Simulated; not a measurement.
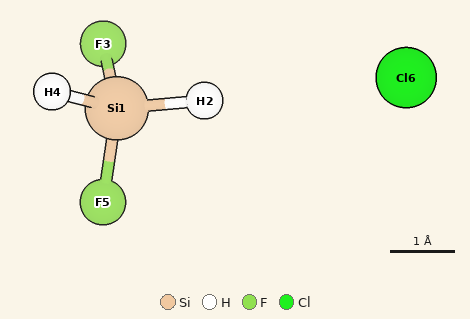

The input geometry (ball-and-stick view, seen at a tilt; atoms are numbered from 1 in the order of the input). Bond lengths as drawn: F–Si 1.60 Å and H–Si 1.46 Å.

Nudged elastic band of SiH2ClF2

- system: SiH2ClF2, multiplicity 2
- method: UHF/def2-SVP

One setting was made poor on purpose. It belongs to a series of runs on one base structure; here: band between the two ends. Figures and captions count atoms from 1; the log counts them from 0 in places.

Log
```
Engine: dft, x86_64-unknown-linux-gnu
Functional definition: HF
  exchange = exact_x
  correlation = 0
717 factors; integrals over basis functions are off by at most 5.0e-4 eV
mean field evaluation 1: about -25797.0325 eV, gradient 2.4e1 eV
mean field evaluation 2: about -25797.0423 eV, gradient 2.4e1 eV
mean field evaluation 4: about -25800.6159 eV, gradient 2.3e0 eV
mean field evaluation 8: about -25800.6746 eV, gradient 6.0e-2 eV
mean field evaluation 16: about -25800.6728 eV, gradient 6.6e-3 eV
mean field evaluation 32: about -25800.6890 eV, gradient 5.0e-4 eV
mean field evaluation 64: about -25800.6892 eV, gradient 9.3e-2 eV
mean field evaluation 96: about -25800.6890 eV, gradient 2.0e-3 eV
mean field evaluation 128: about -25800.6879 eV, gradient 8.9e-3 eV
mean field evaluation 160: about -25800.6892 eV, gradient 1.4e-2 eV
mean field evaluation 192: about -25800.6728 eV, gradient 1.2e-2 eV
mean field evaluation 224: about -25800.6890 eV, gradient 1.5e-2 eV
mean field -25800.68942623 eV, -948.1578480785 hartree, gradient 7.5e-10 eV, S^2 0.755447; 3 other end points of the search recorded, 0 dependent functions left out
the calculation of the forces begins
reference -25800.68942623 eV, -948.1578480785 hartree; 26, 25 occupied and 48, 49 virtual orbitals, 717 factors
719 factors; integrals over basis functions are off by at most 5.7e-4 eV
mean field -25800.38962727 eV, -948.1468306699 hartree, gradient 8.9e-5 eV, S^2 0.753391; 0 other end points of the search recorded, 0 dependent functions left out
[... from here on the field's lines of each further geometry are left out, up to the last ...]
NEB iter   1: max|band force component| = 5.879e1 eV/Å  barrier→ = 12.0027 eV  barrier← = 11.7029 eV  Δτ_max = 0.1998 Å  (2110 SCF iters)
NEB iter   2: max|band force component| = 9.710e0 eV/Å  barrier→ = 1.0747 eV  barrier← = 0.7749 eV  Δτ_max = 0.2000 Å  (556 SCF iters)
NEB iter   3: max|band force component| = 8.364e0 eV/Å  barrier→ = 0.9276 eV  barrier← = 0.6278 eV  Δτ_max = 0.2000 Å  (534 SCF iters)
NEB iter   4: max|band force component| = 6.037e0 eV/Å  barrier→ = 1.0465 eV  barrier← = 0.7467 eV  Δτ_max = 0.2000 Å  (529 SCF iters)
NEB iter   5: max|band force component| = 1.705e0 eV/Å  barrier→ = 0.7152 eV  barrier← = 0.4154 eV  Δτ_max = 0.1989 Å  (625 SCF iters)
NEB iter   6: max|band force component| = 2.802e0 eV/Å  barrier→ = 0.9117 eV  barrier← = 0.6119 eV  Δτ_max = 0.0969 Å  (518 SCF iters)
NEB iter   7: max|band force component| = 6.999e-1 eV/Å  barrier→ = 0.9390 eV  barrier← = 0.6392 eV  Δτ_max = 0.0983 Å  (459 SCF iters)
NEB iter   8: max|band force component| = 9.762e-1 eV/Å  barrier→ = 0.8785 eV  barrier← = 0.5787 eV  CI = image 3  Δτ_max = 0.1018 Å  (500 SCF iters)
NEB iter   9: max|band force component| = 3.706e-1 eV/Å  barrier→ = 0.8717 eV  barrier← = 0.5719 eV  CI = image 3  Δτ_max = 0.1572 Å  (455 SCF iters)
NEB iter  10: max|band force component| = 1.953e-1 eV/Å  barrier→ = 0.8723 eV  barrier← = 0.5725 eV  CI = image 3  Δτ_max = 0.1022 Å  (459 SCF iters)
NEB iter  11: max|band force component| = 1.018e-1 eV/Å  barrier→ = 0.8703 eV  barrier← = 0.5705 eV  CI = image 3  Δτ_max = 0.0666 Å  (455 SCF iters)
the calculation of the forces begins
reference -25800.38454130 eV, -948.1466437639 hartree; 26, 25 occupied and 48, 49 virtual orbitals, 720 factors
719 factors; integrals over basis functions are off by at most 1.5e-3 eV
mean field -25799.81973688 eV, -948.1258875845 hartree, gradient 5.1e-5 eV, S^2 0.777699; 1 other end points of the search recorded, 0 dependent functions left out
the calculation of the forces begins
reference -25799.81973688 eV, -948.1258875845 hartree; 26, 25 occupied and 48, 49 virtual orbitals, 719 factors
NEB iter  12: max|band force component| = 4.177e-2 eV/Å  barrier→ = 0.8697 eV  barrier← = 0.5699 eV  CI = image 3  Δτ_max = 0.0000 Å  (1235 SCF iters)
```

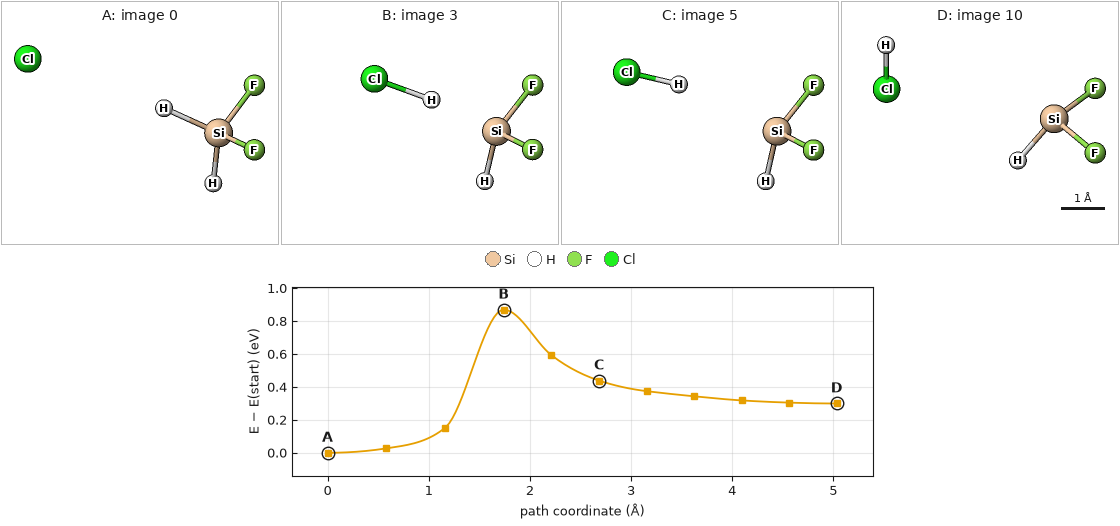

Images of the last band (counted from 0; ball-and-stick, seen at an oblique angle) above the energy along the path; the line is a cubic interpolation that uses the forces. The highest image is number 3, 0.870 eV above the start and 0.570 eV above the end (the climbing image); the end lies 0.300 eV above the start. The path is 5.04 Å long. The band converged in 12 iterations.

```
Total energy: -25799.81973688 eV, -948.1258875845 hartree
Atom 0 at    -0.002961     0.005776     0.013215 Å, force     0.016127    -0.027557    -0.050284 eV/Å
Atom 1 at     0.031356    -0.053803     1.785243 Å, force    -0.000094     0.000164     0.011936 eV/Å
Atom 2 at     1.492297    -0.016282    -0.530094 Å, force     0.007546     0.026427     0.014998 eV/Å
Atom 3 at    -0.698531     1.210548    -0.442375 Å, force     0.000840    -0.001447    -0.008545 eV/Å
Atom 4 at    -0.731523    -1.300179    -0.530036 Å, force    -0.026777     0.006461     0.014858 eV/Å
Atom 5 at    -0.027839     0.047939     3.248847 Å, force     0.002358    -0.004049     0.017037 eV/Å
Dipole moment:    -0.153710     0.266430    -0.283649 e Å
this run last wrote the band of iteration 12 to [file]
```

The last band as extended XYZ (Å, eV, eV/Å)
```
6
Properties=species:S:1:pos:R:3:forces:R:3 image=0 energy=-25800.68943
Si   -0.0087    0.0156   -0.2038    0.0018  -0.0031   0.0275
H     0.0344   -0.0592    1.2565   -0.0022   0.0038  -0.0129
F     1.4869   -0.0040   -0.7644   -0.0026   0.0028  -0.0061
H    -0.6921    1.1994   -0.7270    0.0040  -0.0070  -0.0033
F    -0.7394   -1.2893   -0.7646   -0.0011   0.0036  -0.0061
Cl   -0.0184    0.0315    4.7481    0.0001  -0.0001   0.0010
6
Properties=species:S:1:pos:R:3:forces:R:3 image=1 energy=-25800.66248
Si   -0.0005    0.0016   -0.1010    0.0052  -0.0086  -0.0198
H     0.0880   -0.1512    1.3478    0.0045  -0.0077  -0.0154
F     1.4782    0.0111   -0.7037   -0.0007   0.0051  -0.0206
H    -0.6987    1.2108   -0.5364    0.0000  -0.0001  -0.0141
F    -0.7482   -1.2744   -0.7033   -0.0042   0.0030  -0.0207
Cl   -0.0559    0.0961    4.2413   -0.0048   0.0083   0.0906
6
Properties=species:S:1:pos:R:3:forces:R:3 image=2 energy=-25800.53741
Si   -0.0052    0.0097   -0.0049    0.0060  -0.0100  -0.0272
H     0.0575   -0.0987    1.4529    0.0184  -0.0316  -0.2941
F     1.4844    0.0009   -0.5748   -0.0042   0.0137  -0.0314
H    -0.6979    1.2095   -0.4714    0.0056  -0.0097  -0.0385
F    -0.7425   -1.2847   -0.5747   -0.0098   0.0103  -0.0315
Cl   -0.0334    0.0574    3.7176   -0.0160   0.0274   0.4226
6
Properties=species:S:1:pos:R:3:forces:R:3 image=3 energy=-25799.81974
Si   -0.0030    0.0058    0.0132    0.0161  -0.0276  -0.0503
H     0.0314   -0.0538    1.7852   -0.0001   0.0002   0.0119
F     1.4923   -0.0163   -0.5301    0.0075   0.0264   0.0150
H    -0.6985    1.2105   -0.4424    0.0008  -0.0014  -0.0085
F    -0.7315   -1.3002   -0.5300   -0.0268   0.0065   0.0149
Cl   -0.0278    0.0479    3.2488    0.0024  -0.0040   0.0170
6
Properties=species:S:1:pos:R:3:forces:R:3 image=4 energy=-25800.09621
Si   -0.0008    0.0021   -0.1202    0.0083  -0.0142  -0.1400
H     0.0395   -0.0681    2.1366    0.0072  -0.0125   0.3596
F     1.4980   -0.0085   -0.6666    0.0011   0.0070  -0.1352
H    -0.7022    1.2169   -0.5576   -0.0026   0.0046  -0.1252
F    -0.7410   -1.3012   -0.6666   -0.0066   0.0025  -0.1353
Cl   -0.0308    0.0528    3.4192   -0.0073   0.0126   0.1762
6
Properties=species:S:1:pos:R:3:forces:R:3 image=5 energy=-25800.25047
Si    0.0032   -0.0047   -0.2390   -0.0012   0.0021  -0.0542
H     0.0662   -0.1143    2.4209    0.0125  -0.0216   0.1302
F     1.4948   -0.0067   -0.8118   -0.0124  -0.0059  -0.0666
H    -0.6988    1.2112   -0.6820    0.0013  -0.0022  -0.0525
F    -0.7409   -1.2975   -0.8117    0.0113   0.0077  -0.0666
Cl   -0.0617    0.1061    3.6684   -0.0115   0.0199   0.1097
6
Properties=species:S:1:pos:R:3:forces:R:3 image=6 energy=-25800.31479
Si    0.0003    0.0003   -0.3461    0.0014  -0.0021  -0.0116
H     0.1599   -0.2768    2.7065    0.0170  -0.0294   0.0437
F     1.4772    0.0170   -0.9597    0.0046  -0.0003  -0.0285
H    -0.7082    1.2268   -0.7491   -0.0067   0.0115  -0.0166
F    -0.7519   -1.2708   -0.9597   -0.0021  -0.0043  -0.0286
Cl   -0.1144    0.1974    3.8529   -0.0142   0.0246   0.0416
6
Properties=species:S:1:pos:R:3:forces:R:3 image=7 energy=-25800.34611
Si   -0.0026    0.0055   -0.4006    0.0061  -0.0111  -0.0180
H     0.2984   -0.5163    3.0051    0.0171  -0.0297   0.0404
F     1.4559    0.0508   -1.0617   -0.0160   0.0023  -0.0060
H    -0.7204    1.2481   -0.7375   -0.0006   0.0009  -0.0019
F    -0.7708   -1.2354   -1.0614    0.0062   0.0153  -0.0059
Cl   -0.1977    0.3414    3.8009   -0.0129   0.0223  -0.0086
6
Properties=species:S:1:pos:R:3:forces:R:3 image=8 energy=-25800.37116
Si    0.0060   -0.0092   -0.4461    0.0088  -0.0160  -0.0155
H     0.3731   -0.6455    3.3722    0.0055  -0.0095   0.0311
F     1.4393    0.0752   -1.1597   -0.0039   0.0084  -0.0025
H    -0.7205    1.2499   -0.6955   -0.0009   0.0016   0.0051
F    -0.7847   -1.2080   -1.1592   -0.0051   0.0079  -0.0023
Cl   -0.2504    0.4316    3.6332   -0.0043   0.0075  -0.0159
6
Properties=species:S:1:pos:R:3:forces:R:3 image=9 energy=-25800.38454
Si    0.0503   -0.0864   -0.5012    0.0031  -0.0056  -0.0015
H     0.3607   -0.6242    3.6798   -0.0020   0.0034   0.0110
F     1.4172    0.1154   -1.3155   -0.0020   0.0017  -0.0065
H    -0.6866    1.1916   -0.5013    0.0009  -0.0016   0.0093
F    -0.8085   -1.1680   -1.3165   -0.0004   0.0026  -0.0064
Cl   -0.2702    0.4656    3.4994    0.0004  -0.0006  -0.0058
6
Properties=species:S:1:pos:R:3:forces:R:3 image=10 energy=-25800.38963
Si    0.1023   -0.1779   -0.5584   -0.0029   0.0046  -0.0124
H     0.3154   -0.5492    3.8916   -0.0098   0.0171  -0.0079
F     1.3766    0.1844   -1.4629   -0.0002   0.0015   0.0063
H    -0.6184    1.0705   -0.2455    0.0041  -0.0071  -0.0010
F    -0.8469   -1.0980   -1.4671   -0.0011   0.0010   0.0063
Cl   -0.2662    0.4642    3.3871    0.0099  -0.0172   0.0087
```

This output came from the following input.

Input file
```yaml
crystal:
  periodic: [false, false, false]
  atoms:
    - { symbol: Si, position_ang: [-0.008675, 0.015633, -0.203797] }
    - { symbol: H, position_ang: [0.034416, -0.059222, 1.256512] }
    - { symbol: F, position_ang: [1.486869, -0.004014, -0.76441] }
    - { symbol: H, position_ang: [-0.692088, 1.199428, -0.727029] }
    - { symbol: F, position_ang: [-0.73937, -1.28932, -0.764603] }
    - { symbol: Cl, position_ang: [-0.018353, 0.031494, 4.748127] }
magnetization:
  spin_polarized: true
  initial_magnetization: 1
basis:
  gaussian: { orbitals: def2-SVP }
hamiltonian:
  xc: hf
neb:
  order_check: false
  images: 9
  f_tol: 0.05
  max_iterations: 60
  spring: 50.0
  final_atoms:
    - { symbol: Si, position_ang: [0.10227989, -0.177877, -0.55844248] }
    - { symbol: H, position_ang: [0.31538541, -0.54921186, 3.8916407] }
    - { symbol: F, position_ang: [1.37661202, 0.18440928, -1.46286681] }
    - { symbol: H, position_ang: [-0.61835365, 1.07051161, -0.24551588] }
    - { symbol: F, position_ang: [-0.84689557, -1.09800629, -1.46707579] }
    - { symbol: Cl, position_ang: [-0.2662291, 0.46417325, 3.38706024] }
  initial_path:
    images:
      - { positions_ang: [[-0.008675, 0.015633, -0.203797], [0.034416, -0.059222, 1.256512], [1.486869, -0.004014, -0.76441], [-0.692088, 1.199428, -0.727029], [-0.73937, -1.28932, -0.764603], [-0.018353, 0.031494, 4.748127]] }
      - { positions_ang: [[-0.00700454, 0.01261688, -0.16303308], [0.02765498, -0.047587, 1.34721392], [1.48925279, -0.00300155, -0.71758714], [-0.69132799, 1.19802367, -0.67856067], [-0.74139837, -1.29072642, -0.71773874], [-0.01437787, 0.02467341, 4.47450572]] }
      - { positions_ang: [[-0.00533409, 0.00960076, -0.12226917], [0.02089395, -0.03595199, 1.43791583], [1.49163659, -0.0019891, -0.67076429], [-0.69056797, 1.19661934, -0.63009234], [-0.74342673, -1.29213283, -0.67087448], [-0.01040274, 0.01785282, 4.20088444]] }
      - { positions_ang: [[-0.00366363, 0.00658464, -0.08150525], [0.01413293, -0.02431699, 1.52861775], [1.49402038, -0.00097665, -0.62394143], [-0.68980796, 1.19521501, -0.58162401], [-0.7454551, -1.29353925, -0.62401022], [-0.00642762, 0.01103223, 3.92726316]] }
      - { positions_ang: [[-0.00199317, 0.00356852, -0.04074133], [0.0073719, -0.01268198, 1.61931967], [1.49640418, 3.58e-05, -0.57711858], [-0.68904795, 1.19381068, -0.53315567], [-0.74748347, -1.29494567, -0.57714596], [-0.00245249, 0.00421164, 3.65364188]] }
      - { positions_ang: [[-0.00032272, 0.0005524, 2.258e-05], [0.00061088, -0.00104698, 1.71002158], [1.49878797, 0.00104825, -0.53029572], [-0.68828793, 1.19240635, -0.48468734], [-0.74951184, -1.29635208, -0.5302817], [0.00152264, -0.00260895, 3.3800206]] }
      - { positions_ang: [[0.0201978, -0.03513348, -0.11167043], [0.06356579, -0.11067995, 2.14634541], [1.47435278, 0.03772046, -0.71680994], [-0.67430108, 1.1680274, -0.43685305], [-0.76898858, -1.25668292, -0.71764052], [-0.05202771, 0.09074749, 3.38142853]] }
      - { positions_ang: [[0.04071833, -0.07081936, -0.22336344], [0.12652069, -0.22031293, 2.58266923], [1.44991759, 0.07439266, -0.90332416], [-0.66031422, 1.14364846, -0.38901876], [-0.78846533, -1.21701376, -0.90499934], [-0.10557806, 0.18410393, 3.38283646]] }
      - { positions_ang: [[0.06123885, -0.10650524, -0.33505645], [0.1894756, -0.3299459, 3.01899306], [1.4254824, 0.11106487, -1.08983837], [-0.64632737, 1.11926951, -0.34118446], [-0.80794208, -1.17734461, -1.09235815], [-0.1591284, 0.27746037, 3.38424438]] }
      - { positions_ang: [[0.08175937, -0.14219112, -0.44674946], [0.2524305, -0.43957888, 3.45531688], [1.40104721, 0.14773708, -1.27635259], [-0.63234051, 1.09489056, -0.29335017], [-0.82741882, -1.13767545, -1.27971697], [-0.21267875, 0.37081681, 3.38565231]] }
      - { positions_ang: [[0.10227989, -0.177877, -0.55844248], [0.31538541, -0.54921186, 3.8916407], [1.37661202, 0.18440928, -1.46286681], [-0.61835365, 1.07051161, -0.24551588], [-0.84689557, -1.09800629, -1.46707579], [-0.2662291, 0.46417325, 3.38706024]] }
```

Launched with:
```bash
dft run input.yaml --threads 1 --pin off --max-ram 2048MiB --backend cpu --events-out ev --progress --plain --runs-dir out
```

Results in brief

- outcome: converged
- highest image above the start: 0.870 eV
- highest image above the end: 0.570 eV
- hardware: 1 thread of AMD EPYC (Zen 3), 32 GiB of memory available, shared host
- wall time: 4.6 min
- peak memory: 0.23 GiB

Notes

A deliberately poor setting: spring. Whether the highest image is a saddle point, and of what order, was not checked.
